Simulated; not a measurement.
## Run report: VFeC4N4, band-structure calculation

- system: VFeC4N4 (P-43m, 10 atoms in the cell)
- method: DFT PBE, scalar-relativistic, plane waves, PAW, spin-polarised

The structure was made by a generator, so it may or may not be a known phase. Figures and captions count atoms from 1; the log counts them from 0 in places.

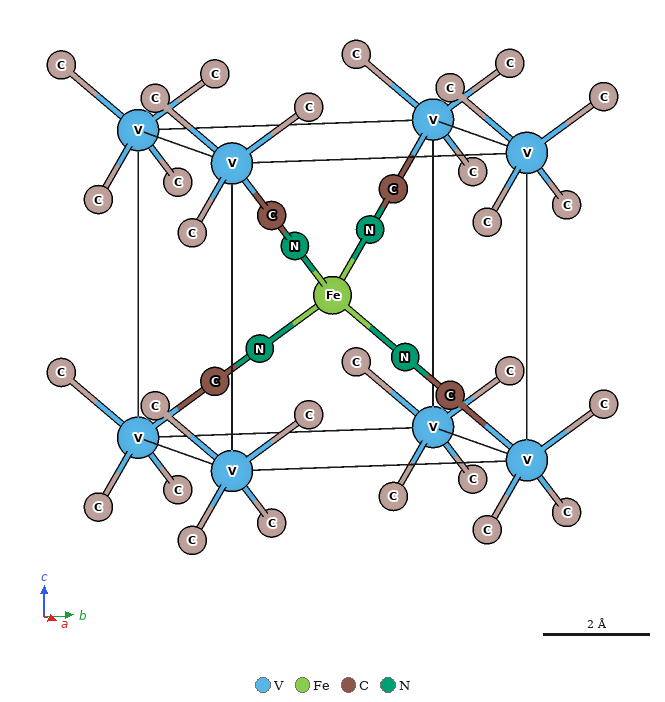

The structure as given in the input (ball-and-stick view of the cell of the calculation, seen slightly off an axis; neighbours outside the cell are drawn fainter). An atom can appear more than once, as a periodic image. Near neighbours in the periodic cell (some may lie outside the picture): V has 4 C at 2.02 Å; Fe has 4 N at 1.91 Å; C has 1 N at 1.18 Å and 1 V at 2.02 Å; N has 1 C at 1.18 Å and 1 Fe at 1.91 Å.

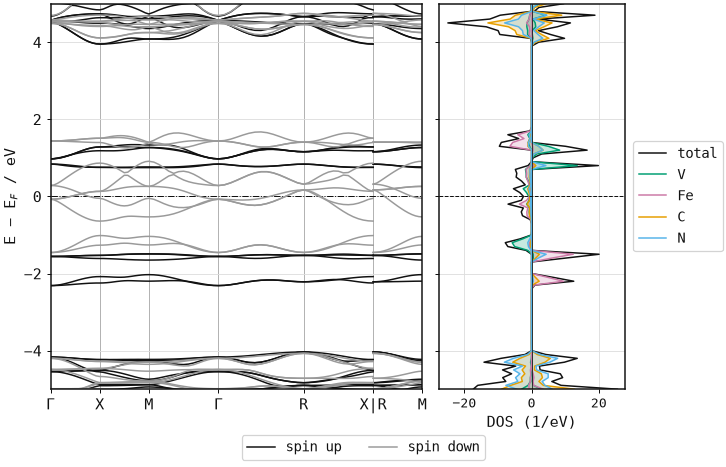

Band structure along Γ–X–M–Γ–R–X|R–M and density of states (projected on Löwdin-orthogonalised atomic shells), with energies from the Fermi level. One spin channel is metallic and the other has a gap: a half-metal.

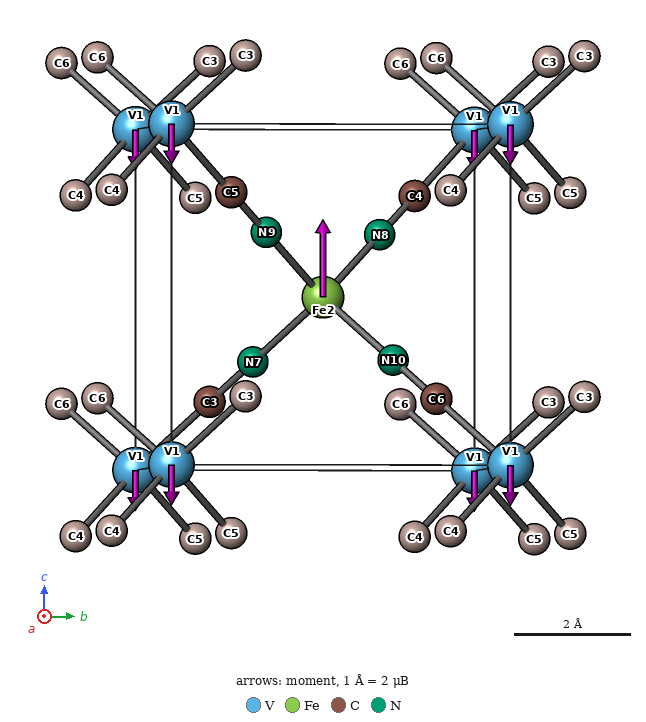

Magnetic moments of the sites as pink arrows (ball-and-stick view of the cell of the calculation, seen at an oblique angle; neighbours outside the cell are drawn fainter; atoms are numbered from 1 in the order of the input); small moments hardly show. The run is collinear, so the axis drawn is arbitrary. Site moments: Fe2 (2.72 μB); V1 (−1.44 μB). They are counted near the atoms and needn't add up to the moment of the cell.

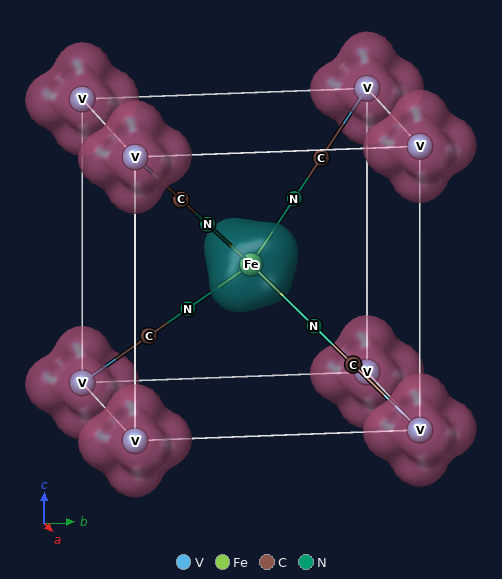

Isosurfaces of the spin density at +0.1 (teal) and −0.1 e/Å³ (pink), seen slightly off an axis. Sticks mark near contacts. The outline is the cell set on symmetry axes of the magnetic structure. The spin density sits on V: −1.4 μB; Fe: +2.7 μB in one cell of 10 atoms: ferrimagnetic. The cell of the calculation (10 atoms) carries 1.0 μB net. In a PAW calculation such maps are meaningful between the atoms, not at the nuclei.

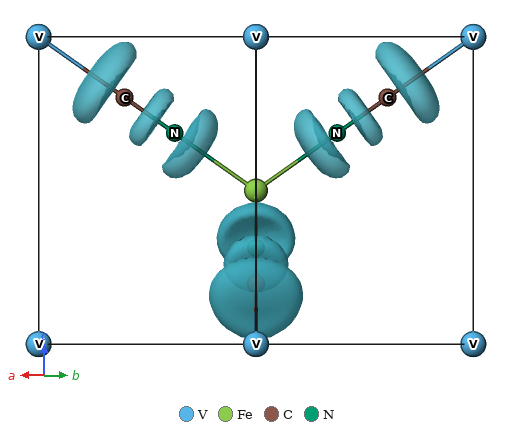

Isosurface of the electron localisation function at 0.8 (cyan), seen along [110]. Core shells and regions of very low density are left out. Sticks mark near contacts. The outline is the cell set on symmetry axes of the magnetic structure. Values along the shortest contacts: C–N (1.18 Å): the ELF peaks at about 0.85 between the atoms (inside overlapping PAW spheres, so only a guide); a multiple bond by its length, whose ELF region spreads away from the axis. Fe–N (1.91 Å): the ELF is about 0.20 at the midpoint; no shared pair; the contact is polar.

The input that produced these results follows, with the program's output.

**Input file**
```yaml
crystal:
  lattice:
    - [5.892794542, 0.0, 0.0]
    - [0.0, 5.892794542, 0.0]
    - [0.0, 0.0, 5.892794542]
  atoms:
    - { symbol: V, position: [0.0, 0.0, 0.0], spin: -1.58 }
    - { symbol: Fe, position: [0.5, 0.5, 0.5], spin: 2.99 }
    - { symbol: C, position: [0.1974394009, 0.1974394009, 0.1974394009] }
    - { symbol: C, position: [0.1974394009, 0.8025605991, 0.8025605991] }
    - { symbol: C, position: [0.8025605991, 0.1974394009, 0.8025605991] }
    - { symbol: C, position: [0.8025605991, 0.8025605991, 0.1974394009] }
    - { symbol: "N", position: [0.312927488, 0.312927488, 0.312927488] }
    - { symbol: "N", position: [0.312927488, 0.687072512, 0.687072512] }
    - { symbol: "N", position: [0.687072512, 0.312927488, 0.687072512] }
    - { symbol: "N", position: [0.687072512, 0.687072512, 0.312927488] }
basis:
  ecutwfc: 420
kpoints:
  mp_grid: { grid: [6, 6, 6] }
  band_path:
    path:
      - [[0.0, 0.0, 0.0], [0.0, 0.5, 0.0], [0.5, 0.5, 0.0], [0.0, 0.0, 0.0], [0.5, 0.5, 0.5], [0.0, 0.5, 0.0]]
      - [[0.5, 0.5, 0.5], [0.5, 0.5, 0.0]]
    npoints: 14
hamiltonian:
  xc: pbe
scf:
  occupations: { method: gaussian, width: 0.1 }
  n_extra_bands: 25
output:
  forces: true
  stress: true
  eigenvalues: true
  populations: true
  dos: { projected: true, de: 0.02, nscf_kmesh: { grid: [8, 8, 8] } }
  bader: true
  write_density: true
  write_potential: true
  elf: true
  volumetric_format: npy
magnetization:
  spin_polarized: true
checkpoint:
  read: start.run
  write: ck
  compress: false
  write_wavefunctions: false
  write_every: 100000
```

Launched with:
```bash
dft run input.yaml --threads 1 --pin off --max-ram 2560MiB --backend cpu --events-out ev --progress --plain --runs-dir out
```

**The program's output**
```
Warning: checkpoint.read: spin seed differs: saved 071eeb317917…, current ea02ec7f09c3…; the loaded state replaces the seed-built initial guess (but the starting_ns of a DFT+U solve that opens without the state's occupation matrices), so the run may converge into the producing seed's basin, or, where the symmetry group that follows from this deck's starting moments and starting_ns does not hold the saved magnetisation, lose that magnetisation at its first build. Where atoms have moved since the state was saved, this difference can also decide whether moments are moved with them. A self-consistent run of this deck without the state starts from its starting moments and, under a DFT+U term, its starting_ns
scf.n_extra_bands = 25 over 33 filled bands (N_el = 65.0): the run solves 58 bands
Engine: dft, x86_64-unknown-linux-gnu
Pseudopotentials: kind: paw
Pseudopotential: V, paw, valence charge 13, recommended cutoff 420 eV (normal), V.paw
Pseudopotential: Fe, paw, valence charge 16, recommended cutoff 420 eV (normal), Fe.paw
Pseudopotential: C, paw, valence charge 4, recommended cutoff 420 eV (normal), C.paw
Pseudopotential: N, paw, valence charge 5, recommended cutoff 420 eV (normal), N.paw
Functional definition: PBE
  parameter kappa = 0.804
  parameter beta = 0.06672455060314922
  exchange = pbe_x(kappa = kappa, mu = beta*pi^2/3)
  correlation = pbe_c(beta = beta)
Crystal: 10 atoms, lattice volume = 204.627 Å³
Basis set: ecut = 420 eV, 3911 PW (Γ), exchange–correlation on 80×80×80 points (8 copies of the dense FFT grid, shifted against one another)
Bands: 58, of which v1, the nominal top of the filled ones, is band 33 counted from 1 (32 counted from 0)
Symmetry: 24 space group operations
Space group: P-43m (ITA 215), of the structure as read, at distance tolerance 5.9e-5 Å
Magnetic group: BNS 215.70 (UNI 1572), of the structure as read, at distance tolerance 5.9e-5 Å
k-points: 20 of 216 (time reversal used)
Non-local potential: V, projectors of the file, l = 0: 3, l = 1: 2, l = 2: 3, l = 3: 1
Non-local potential: Fe, projectors of the file, l = 0: 3, l = 1: 2, l = 2: 3, l = 3: 1
Non-local potential: C, projectors of the file, l = 0: 2, l = 1: 2, l = 2: 1
Non-local potential: N, projectors of the file, l = 0: 2, l = 1: 2, l = 2: 1
PAW form: soft (Blöchl's): semilocal exchange-correlation on the pseudo side does not see the compensation charge
PAW one-centre angular grid: V, 590 points (default); XC on 64 Gauss nodes
PAW one-centre angular grid: Fe, 590 points (default); XC on 64 Gauss nodes
PAW one-centre angular grid: C, 110 points (default); XC on 64 Gauss nodes
PAW one-centre angular grid: N, 110 points (default); XC on 64 Gauss nodes
Initial density: read from a saved state, or passed on in memory by an earlier SCF of this step, an earlier step, the calling program or the single point that the run made first
Stability of the state it starts from, as read at its close in the collinear treatment: not read negative (Ritz values of 1 − χ₀K, real part plus size of imaginary part, from 1.4 to 4.2, by its mixing steps under the symmetry group of the SCF that read it); its run was given moments
Starting moments: Σ|m| = 4.57 μB on 2 of 10 sites; this step starts from the density that it was given
Initial wavefunctions: pseudopotential atomic-orbital guess
Functional: x = pbe(κ = 0.804, μ = 0.2195149727645171), c = pbe(β = 0.06672455060314922)
iter 1 solved again at ethr=4.31e-7 eV; its pass at ethr=3.10e-3 eV (dr2=2.80e-4 eV) is discarded
SCF iter   1: F=—  HF=-9928.973517 eV  |F-HF|=—  |Δ(HF+E_count)|=         —  Δρ=1.60e-6 (↑1.09e-6 ↓1.60e-6)  dr2=9.35e-9  dr2_m=3.40e-10  M=1.000 μB ∫|m|=5.978 μB  β_m=0.30  ethr=4.31e-7  ⟨swp⟩=4.1  Hψ=15740  notcnv=0
eigensolver tolerance schedule: the retry pair's looser diagonalisation over-reported the residual by 29978.62 of it (diagonalisation noise at an unbounded share of the residual, at the tolerance the schedule requests for it); recorded, not acted on — ethr = c·dr2/N_el stays at c = 1.0e-1
preconditioner: auto → none  [metal: Δε(μ)=0.057 eV  Ē_g=12.792 eV  σ=0.100 eV  W_gap=0.31  n_scr=32 (ndim 8)  ℏωp=18.2 eV  f_vac=0.315  D(μ)=2.70/eV (n_scr^D=18)]
SCF iter   2: F=—  HF=-9928.973517 eV  |F-HF|=—  |Δ(HF+E_count)|=   2.44e-7  Δρ=1.44e-6 (↑7.28e-7 ↓1.44e-6)  dr2=9.96e-9  dr2_m=3.87e-10  M=1.000 μB ∫|m|=5.978 μB  β_m=0.30  ethr=1.44e-11  ⟨swp⟩=14.8  Hψ=14861  notcnv=0
iter 3 met the thresholds in force, and the SCF goes on: an eigenvalue changes by 1.03 meV, over its tolerance of 0.50 meV (output.eigenvalues, Limitations)
SCF iter   3: F=-9928.973517 eV  HF=-9928.973517 eV  |F-HF|=3.08e-8  |Δ(HF+E_count)|=  1.38e-10  Δρ=2.53e-6 (↑5.79e-7 ↓2.53e-6)  dr2=3.29e-8  dr2_m=2.05e-9  M=1.000 μB ∫|m|=5.978 μB  β_m=0.18  ethr=1.44e-11  ⟨swp⟩=5.1  Hψ=9384  notcnv=0  recentre
SCF iter   4: F=-9928.973517 eV  HF=-9928.973517 eV  |F-HF|=3.21e-9  |Δ(HF+E_count)|=  9.66e-10  Δρ=9.26e-7 (↑4.79e-7 ↓9.26e-7)  dr2=3.62e-9  dr2_m=1.46e-10  M=1.000 μB ∫|m|=5.978 μB  ethr=1.44e-11  ⟨swp⟩=5.0  Hψ=9191  notcnv=0
SCF 1 converged in 4 iterations: F = -9928.973517 eV  dr2 = 3.62e-9
  greatest PAW one-centre occupation: 1.002 electrons in one spin orbital (limit 2), on the Fe atom at site 1 (counted from 0), in its partial waves of l = 1
NSCF: frozen V_eff on 86 k-points
NSCF: frozen V_eff on 35 k-points
SCF converged after 4 iterations
an eigenvalue changed by more than its tolerance at an iteration that met the thresholds in force, so the SCF went on 1 time: the last check found none over its tolerance
Magnetization: 1.0000 μB (33.0000 up, 32.0000 down)
Absolute magnetization: 5.9813 μB (∫|ρ↑−ρ↓|, with the PAW one-centre terms)
Spin contamination: 2.2939 ħ² per cell (⟨S²⟩ above its minimum at these occupations)
Per-site moments (μB) at R_I (Å): [(-1.4364203007170362, 0.8312653998989815), (2.7191571363892653, 0.7876184074147834), (0.02831274266603164, 0.4862314739061279), (0.02831274266603166, 0.48623147390612825), (0.02831274266603162, 0.48623147390612825), (0.028312742666031725, 0.48623147390612825), (-0.027740816561067555, 0.4862314739061279), (-0.027740816561067565, 0.48623147390612825), (-0.02774081656106759, 0.48623147390612825), (-0.027740816561067503, 0.48623147390612825)]
Free energy (F): -9928.973517 eV
Harris-Foulkes:  -9928.973517 eV  (|F-HF|=3.21e-9)
Internal energy: -9928.960005 eV  (E = F + TS)
E sigma→0 (E₀):  -9928.966761 eV
Entropy (-TS):   -0.013512 eV (-1.351 meV/atom)
Fermi energy:    1.794487 eV
--- Per-component energies (eV) ---
  E_band       = -1077.591189
  E_kinetic    = 1530.182670
  E_local      = -8581.886244  (includes V_loc(G=0)·N_el)
  E_nonlocal   = 480.365455
  E_hartree    = 3464.218522
  E_xc         = -662.909903
  E_vxc        = -835.349378  (∫ρ·V_xc dr)
  E_paw        = -3385.966489  (= ΣΔE_a)
  E_vpaw       = -599.343205  (= ΣTr[D̂ρ^β])
  E_aug_tail   = 0.001516  (compensation charges beyond the density's cutoff)
  E_ewald      = -2772.965531
  E_smearing   = -0.013512  (= −TS)
  E_closure    = -0.000000  (closes the sum)
  Σ components = -9928.973517   (vs F -9928.973517, Δ=0.00e0)
--- Forces (eV/Å), atoms counted from 1 ---
  atom   1  V      0.00000000    -0.00000000     0.00000000
  atom   2  Fe    -0.00000000     0.00000000    -0.00000000
  atom   3  C     -0.00746224    -0.00746224    -0.00746224
  atom   4  C     -0.00746224     0.00746224     0.00746224
  atom   5  C      0.00746224    -0.00746224     0.00746224
  atom   6  C      0.00746224     0.00746224    -0.00746224
  atom   7  N      0.00757816     0.00757816     0.00757816
  atom   8  N      0.00757816    -0.00757816    -0.00757816
  atom   9  N     -0.00757816     0.00757816    -0.00757816
  atom  10  N     -0.00757816    -0.00757816     0.00757816
  max |Σ_I F_I| component: 2.17e-17 eV/Å
--- Stress (GPa, compression-positive) ---
       -0.012744      -0.000000      -0.000000
        0.000000      -0.012744      -0.000000
       -0.000000      -0.000000      -0.012744
  P = ⅓ Tr σ = -0.0127 GPa (-0.127 kbar)
--- Band table (eV; the first three rows and the last of 40) ---
  k-point 0 ↑: bands = ["-87.3877", "-61.8412", "-53.4307", "-53.4307", "-53.4307", "-35.7165", "-35.7165", "-35.7165", "-16.5710", "-16.4318", "-16.4318", "-16.4318", "-7.0659", "-6.1905", "-6.1905", "-6.1905", "-4.2700", "-3.4318", "-3.4318", "-3.2089", "-3.2089", "-3.2089", "-2.7474", "-2.7474", "-2.7474", "-2.3728", "-2.3728", "-2.3728", "-0.5185", "-0.5185", "0.2371", "0.2371", "0.2371", "2.6337", "2.6337", "2.7690", "2.7690", "2.7690", "6.3509", "6.3509", "6.3509", "6.3579", "6.3579", "6.3579", "6.4689", "6.8163", "6.8163", "10.2761", "10.2761", "10.2761", "10.2896", "10.2896", "10.6661", "11.7946", "11.7946", "12.5791", "13.1442", "13.1442"]
  k-point 1 ↑: bands = ["-87.3877", "-61.8412", "-53.4307", "-53.4307", "-53.4307", "-35.7166", "-35.7166", "-35.7166", "-16.5646", "-16.4384", "-16.4318", "-16.4318", "-7.0371", "-6.2472", "-6.1907", "-6.1907", "-4.2162", "-3.4075", "-3.3908", "-3.2222", "-3.2133", "-3.2133", "-2.8024", "-2.7403", "-2.7403", "-2.4570", "-2.3887", "-2.3887", "-0.5007", "-0.4568", "0.2238", "0.2446", "0.2446", "2.5879", "2.6125", "2.8386", "2.8386", "2.8465", "6.1401", "6.1401", "6.3373", "6.3379", "6.4666", "6.4666", "6.6550", "6.7849", "6.8269", "9.4545", "10.2924", "10.2924", "10.3369", "10.4917", "11.1432", "11.6255", "11.6745", "12.4578", "13.3282", "13.3282"]
  k-point 2 ↑: bands = ["-87.3877", "-61.8412", "-53.4308", "-53.4307", "-53.4307", "-35.7166", "-35.7166", "-35.7166", "-16.5489", "-16.4543", "-16.4317", "-16.4317", "-6.9664", "-6.3694", "-6.1911", "-6.1911", "-4.1049", "-3.3712", "-3.2852", "-3.2217", "-3.2217", "-3.2148", "-2.9392", "-2.7251", "-2.7251", "-2.6409", "-2.4208", "-2.4208", "-0.4670", "-0.3406", "0.1978", "0.2587", "0.2587", "2.5558", "2.5688", "2.9426", "2.9919", "2.9919", "5.8761", "5.8761", "6.3021", "6.3787", "6.5159", "6.5159", "6.6990", "6.8455", "7.1111", "8.5765", "10.3441", "10.3441", "10.4525", "10.5498", "11.2410", "11.3331", "11.5763", "12.5549", "13.0736", "13.0736"]
  k-point 19 ↓: bands = ["-83.9034", "-63.6280", "-50.0289", "-50.0289", "-50.0289", "-37.4845", "-37.4845", "-37.4845", "-16.5182", "-16.4455", "-16.4455", "-16.4455", "-7.0362", "-5.9644", "-5.9644", "-5.9644", "-4.2317", "-3.2411", "-3.2411", "-3.2411", "-3.1945", "-3.1945", "-3.1945", "-2.9228", "-2.9228", "-2.2751", "-2.2751", "-2.2751", "0.3418", "0.3418", "1.9634", "1.9634", "1.9634", "2.1118", "2.1118", "3.2014", "3.2014", "3.2014", "6.2548", "6.2548", "6.2548", "6.3362", "6.3362", "6.3362", "6.5416", "6.5416", "8.6774", "8.6774", "8.6774", "9.1682", "9.3786", "9.3786", "9.3786", "12.5183", "13.5670", "13.5670", "13.5670", "13.8027"]
--- Löwdin populations: 10 sites ---
  site symbol       q [e]    m [muB]
     0      V     11.9663    -2.0620
     1     Fe     14.9231     3.0301
     2      C      4.1361     0.0524
     3      C      4.1361     0.0524
     4      C      4.1361     0.0524
     5      C      4.1361     0.0524
     6      N      5.2519    -0.0517
     7      N      5.2519    -0.0517
     8      N      5.2519    -0.0517
     9      N      5.2519    -0.0517
  spilling = 0.008595 (of n_electrons = 65.000000)
--- Bader charges: 10 sites ---
  site symbol  charge [e]  shift [e]    m [muB]
     0      V      1.6244     0.0008    -1.8655
     1     Fe      1.3763     0.0038     3.1051
     2      C      0.5836     0.0061    -0.0262
     3      C      0.5836     0.0061    -0.0262
     4      C      0.5836     0.0061    -0.0262
     5      C      0.5836     0.0061    -0.0262
     6      N     -1.3338     0.0050    -0.0337
     7      N     -1.3338     0.0050    -0.0337
     8      N     -1.3338     0.0050    -0.0337
     9      N     -1.3338     0.0050    -0.0337
  estimated error of the sums over rays = 4.3e-4 e
```

**File bader_charges.tsv**
```
# site	symbol	x_ang	y_ang	z_ang	partial_charge_e	electrons	volume_ang3	relative_density_drop	shared_charge_e	partial_wave_shift_e	spin_moment_mub
# quadrature_error_electrons = 4.3e-4
0	V	0.0000	0.0000	0.0000	1.62436	21.37564	12.46	-	1.62436	0.00076	-1.86551
1	Fe	2.9464	2.9464	2.9464	1.37631	24.62369	12.67	-	1.37631	0.00376	3.10512
2	C	1.1635	1.1635	1.1635	0.58362	5.41638	18.01	-	0.58362	0.00609	-0.02619
3	C	1.1635	4.7293	4.7293	0.58362	5.41638	18.01	-	0.58362	0.00609	-0.02619
4	C	4.7293	1.1635	4.7293	0.58362	5.41638	18.01	-	0.58362	0.00609	-0.02619
5	C	4.7293	4.7293	1.1635	0.58362	5.41638	18.01	-	0.58362	0.00609	-0.02619
6	N	1.8440	1.8440	1.8440	-1.33379	8.33379	22.52	-	-1.33379	0.00496	-0.03372
7	N	1.8440	4.0488	4.0488	-1.33379	8.33379	22.52	-	-1.33379	0.00496	-0.03372
8	N	4.0488	1.8440	4.0488	-1.33379	8.33379	22.52	-	-1.33379	0.00496	-0.03372
9	N	4.0488	4.0488	1.8440	-1.33379	8.33379	22.52	-	-1.33379	0.00496	-0.03372
```

**File populations.tsv**
```
# site	symbol	l	j	q_up	q_dn
# orbitals = lowdin
# n_electrons = 65.000000
# spilling = 0.008595
0	V	0_3S	-	0.992341	0.992236
0	V	0_4S	-	0.238221	0.254033
0	V	1_3P	-	2.984748	2.986630
0	V	2_3D	-	0.736859	2.781278
1	Fe	0_3S	-	0.992913	0.993285
1	Fe	0_4S	-	0.243517	0.225638
1	Fe	1_3P	-	2.997020	2.994845
1	Fe	2_3D	-	4.743175	1.732711
2	C	0_2S	-	0.646543	0.633629
2	C	1_2P	-	1.447692	1.408238
3	C	0_2S	-	0.646543	0.633629
3	C	1_2P	-	1.447692	1.408238
4	C	0_2S	-	0.646543	0.633629
4	C	1_2P	-	1.447692	1.408238
5	C	0_2S	-	0.646543	0.633629
5	C	1_2P	-	1.447692	1.408238
6	N	0_2S	-	0.719329	0.691302
6	N	1_2P	-	1.880745	1.960493
7	N	0_2S	-	0.719329	0.691302
7	N	1_2P	-	1.880745	1.960493
8	N	0_2S	-	0.719329	0.691302
8	N	1_2P	-	1.880745	1.960493
9	N	0_2S	-	0.719329	0.691302
9	N	1_2P	-	1.880745	1.960493
```

**Summary**

- outcome: converged
- space group (tolerance 0.01 Å): P-43m (215)
- electrons treated: 65
- free energy: −9928.9735 eV
- Fermi energy: 1.794 eV
- gap on the k-point mesh: none (metallic)
- net moment of the cell: 1.00 μB
- integrated absolute moment: 5.98 μB
- pressure: −0.01 GPa
- largest force (length of the vector): 0.013 eV/Å
- hardware: 1 thread of AMD EPYC (Zen 4), 16 GiB of memory available, shared host
- wall time: 4.2 min
- peak memory: 1.2 GiB

**Remarks**

The program warns: the state was not tested for a lower one.
